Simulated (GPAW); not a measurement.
# Mo chain with one Ti atom in line: one junction, four ways to compute it

The conductance of a Mo chain with one Ti atom in line at zero bias, for electrons of each energy, on one geometry (GPAW), by PBE and DZP basis; PBE and SZP basis; PBE and SZ basis; LDA and DZP basis. SZ, SZP and DZP are atomic-orbital bases of growing size. The atoms stand where they were built, without relaxation. Both spins are treated alike.

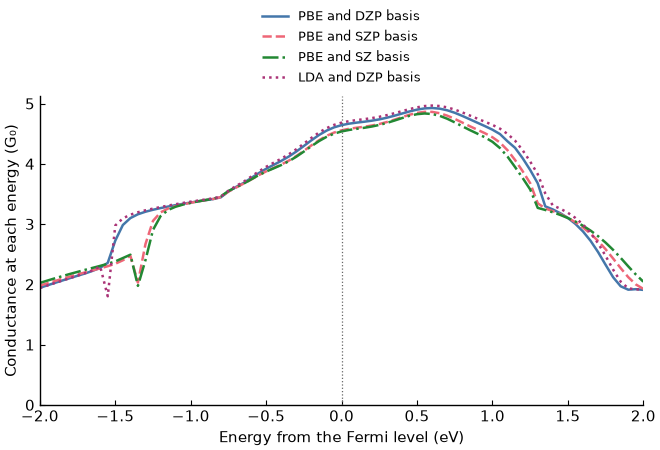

| run | conductance at the Fermi level (G₀ = 2e²/h) |
| --- | --- |
| PBE and DZP basis | 4.64 |
| PBE and SZP basis | 4.56 |
| PBE and SZ basis | 4.54 |
| LDA and DZP basis | 4.68 |

At the Fermi level the conductances lie within 4 % of each other. Over the whole window the curves differ from the first one by 0.20, 0.25 and 0.09 (root mean square). The largest difference from the first one anywhere in the window is 1.2 G₀.

Wall times in the study that this comes from, which may hold more runs than are used here (GPAW, transmission, TiMo14, 15 atoms, k-mesh 1×1×3, transverse mesh 1×1), all on 1 thread of Arm Neoverse V2, shared host:

| level | basis | wall time |
| --- | --- | --- |
| PBE, LCAO | dzp | 3.2 min |
| PBE, LCAO | szp(dzp) | 1.8 min |
| PBE, LCAO | sz(dzp) | 85 s |
| LDA, LCAO | dzp | 3.1 min |
